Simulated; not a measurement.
# ThIrGe (BaPtSb type): a single-point run

The task is a single-point run on ThIrGe (BaPtSb type). The structure is shown as the input types it.

Computed with an electronic-structure code (DFT PBEsol, scalar-relativistic, plane waves, PAW, unless a step's input says otherwise).

### Step 1. The starting structure

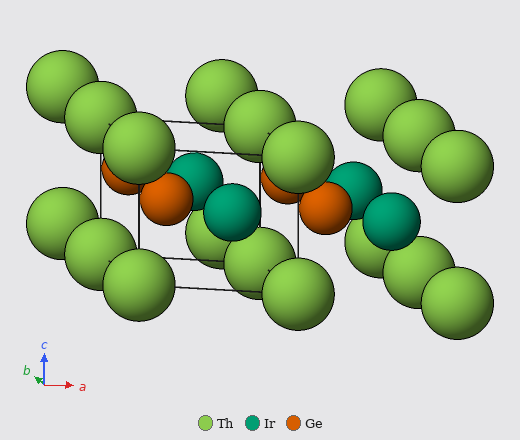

Start, viewed slightly off an axis; thorium green, iridium teal, germanium orange. 2×2×1 cells are drawn. Atoms on the faces are drawn again on the opposite ones.

Coordinates:

```cif
data_structure
_symmetry_space_group_name_H-M 'P 1'
_symmetry_Int_Tables_number 1
_cell_length_a 4.3905
_cell_length_b 4.3905
_cell_length_c 3.6842
_cell_angle_alpha 90.000
_cell_angle_beta 90.000
_cell_angle_gamma 120.000
_cell_volume 61.50
loop_
_atom_site_label
_atom_site_type_symbol
_atom_site_fract_x
_atom_site_fract_y
_atom_site_fract_z
_atom_site_occupancy
Th1 Th 0.00000 0.00000 0.00000 1
Ir1 Ir 0.66667 0.33333 0.50000 1
Ge1 Ge 0.33333 0.66667 0.50000 1
```

### Step 2. Input and run

Input file input.yaml:

```yaml
crystal:
  lattice:
    - [4.3904795175, -7.886741526452e-11, 0.0]
    - [-2.195239758682, 3.80226679699, 0.0]
    - [0.0, 0.0, 3.6841819167]
  atoms:
    - { symbol: Th, position: [0.0, 0.0, 0.0] }
    - { symbol: Ir, position: [0.6666666666667, 0.3333333333333, 0.5] }
    - { symbol: Ge, position: [0.3333333333333, 0.6666666666667, 0.5] }
basis:
  ecutwfc: 420
  ecutrho_ratio: 4
kpoints:
  mp_grid: { grid: [1, 1, 1] }
hamiltonian:
  xc: pbesol
scf:
  occupations: { method: gaussian, width: 0.05 }
  max_iter: 75
output:
  forces: true
  stress: true
```

The run is started by

```
dft run input.yaml --threads 4 --pin off --max-ram 4096MiB --backend cpu --events-out ev --progress --plain --runs-dir out
```

**Question.** How will this run end, and is anything wrong with its input?

This run ends as converged. Convergence says nothing about whether the input makes sense.

In the input, kpoints.mp_grid.grid is [1, 1, 1]. Band dispersion is ignored when only one k-point is used.

To check: set kpoints.mp_grid.grid to [8, 8, 8].

The run behind this (3 atoms in its input) took 0.39 s (wall time) on 4 threads of Arm Neoverse V2, with a peak memory of 0.32 GiB. The host was shared, and the program was a development build.
